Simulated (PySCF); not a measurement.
C$_{5}$H$_{8}$BClO (SMILES CC#CB(O)CCCl)

```xyz
16

C    -2.9810    0.6901    0.6753
C    -1.7557    0.0348    0.2807
C    -0.7311   -0.5074   -0.0531
B     0.5779   -1.1829   -0.4342
O     0.7011   -2.5094   -0.5757
C     1.8867   -0.2979   -0.7152
C     1.8889    1.0652   -0.0429
Cl    1.8154    0.8892    1.7321
H    -3.7519    0.5211   -0.0769
H    -3.3233    0.2874    1.6285
H    -2.8171    1.7622    0.7834
H    -0.0802   -3.0399   -0.4193
H     1.9721   -0.1299   -1.7929
H     2.7796   -0.8506   -0.4187
H     1.0128    1.6488   -0.3266
H     2.7983    1.6281   -0.2558
```

Geometry: GFN2-xTB.

Level of theory: wB97X-D/def2-SVPD, SCF density, gas phase in PySCF 2.14.0.

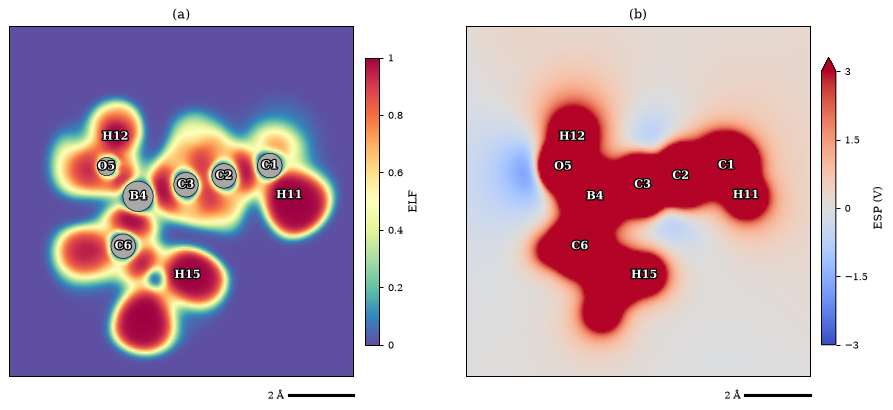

Figure 1. (a) ELF; (b) electrostatic potential on the plane of atoms C2, C1 and H11. Grey discs cover the atomic cores in the ELF map.

### Describe what can be read from this map.

The section cuts through C, B, O and H sites.
C–C (1.21 Å): the ELF peaks at about 0.85 between the atoms (a short, multiple covalent bond).
B–O (1.34 Å): the ELF peaks at about 0.90 between the atoms (a short, strongly polar bond).
C–B (1.52 Å): the ELF peaks at about 1 between the atoms; a covalent bond.
O–H (0.96 Å): the ELF climbs to about 1 towards the hydrogen, as it does in any bond to H; a covalent bond by its length.
C–B (1.60 Å): the ELF peaks at about 1 between the atoms (a shared electron pair).
The ELF also peaks beside O5, away from the bonds: lone-pair regions.
In this plane, outside the dense part of the molecule, the potential is most negative (−1.6 V) near O5.

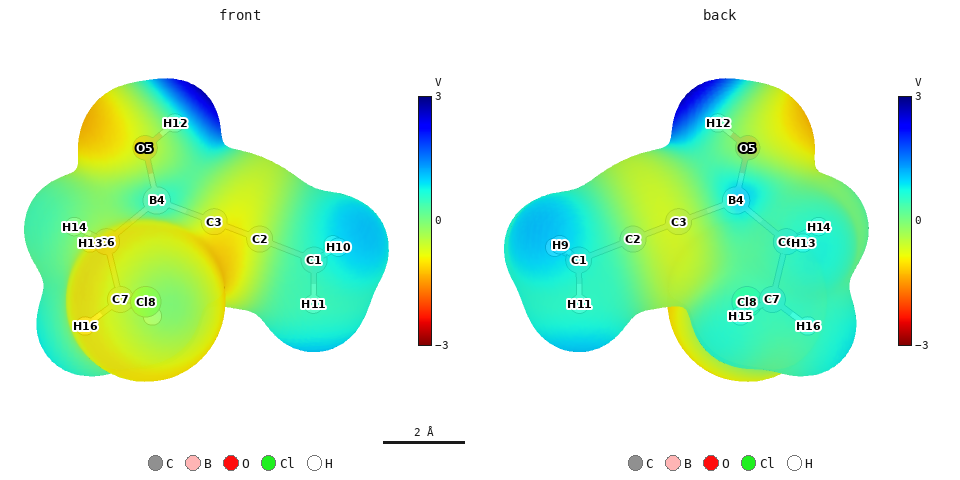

Figure 2. The molecular electrostatic potential painted on the density surface at 0.002 e/bohr³, seen from the front and from behind; the colour scale runs from red (negative) to blue (positive).

### Which sites attract a positive test charge, and which a negative one?

A positive charge is drawn to the negative regions and a negative charge to the positive ones. The most negative region (about −1.2 V) lies over C3, O5 and Cl8, the most positive (about +2.6 V) over H12.

### How polar is the molecule by this calculation?

Its dipole moment is 2.98 D.

The TDDFT wB97X-D/def2-SVPD run behind this (16 atoms in its input) took 65 s (wall time) on one thread of Arm Neoverse V2, with a peak memory of 1 GiB. The host was shared with other jobs.
